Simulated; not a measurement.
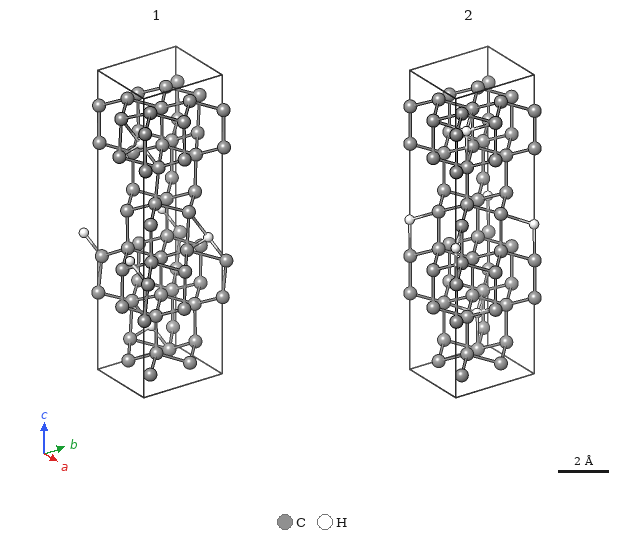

Two geometries of a defect cell of composition HC16 (cell charge +1), drawn at one scale. One is the start of a relaxation, the other its converged end. The picture is a ball-and-stick view of the conventional cell (3 times the calculation's cell) (origin shifted), seen slightly off an axis. Lengths and directions refer to the drawn axes.

Level of theory: DFT PBE, scalar-relativistic, plane waves, PAW. Set-up: plane-wave cutoff 420 eV; k-point mesh 3 × 3 × 3; occupations gaussian; smearing width 0.05 eV; no spin polarisation; atoms relaxed in a fixed cell; force threshold 0.03 eV/Å; at most 60 steps.

### Which one is relaxed?

Structure 1 is the relaxed one. It is an interstitial H in diamond C. The run was meant to prepare an end point of a later path (interstitial hop) calculation, from a guessed geometry; whether the relaxed structure still is that end point isn't judged here. The largest move is that of the H atom, 0.81 Å roughly along [−2 −2 −1]. By element the largest moves are H 0.81 Å, C 0.15 Å. The cell doesn't change. Among the contacts that change: C–H 1.586 → 2.353 Å, C–H 1.738 → 1.186 Å, C–H 1.563 → 1.931 Å, C–H 1.495 → 1.186 Å. Among the angles between lasting bonds that change: C–C–C 109.5° → 102.5°, C–C–C 109.5° → 103.7°, C–C–C 109.5° → 115.1°. After 8 geometry steps the energy has fallen by 0.931 eV per cell of the calculation. The largest force component goes from 1.3 to 0.026 eV/Å.

Limits of the set-up: the periodic images lie only 5.0 Å apart, so the values are limited by the cell's size; the cell is charged, on a uniform background, and energies carry no finite-size correction.

Cost: the PBE relaxation behind this (17 atoms in its input) took 47 s (wall time) on one thread of Arm Neoverse V2, with a peak memory of 0.34 GiB. The command was `dft run input.yaml --threads 1 --pin off --max-ram 3072MiB --backend cpu --events-out ev --progress --plain --runs-dir out`. The host was shared, and the program was a development build.
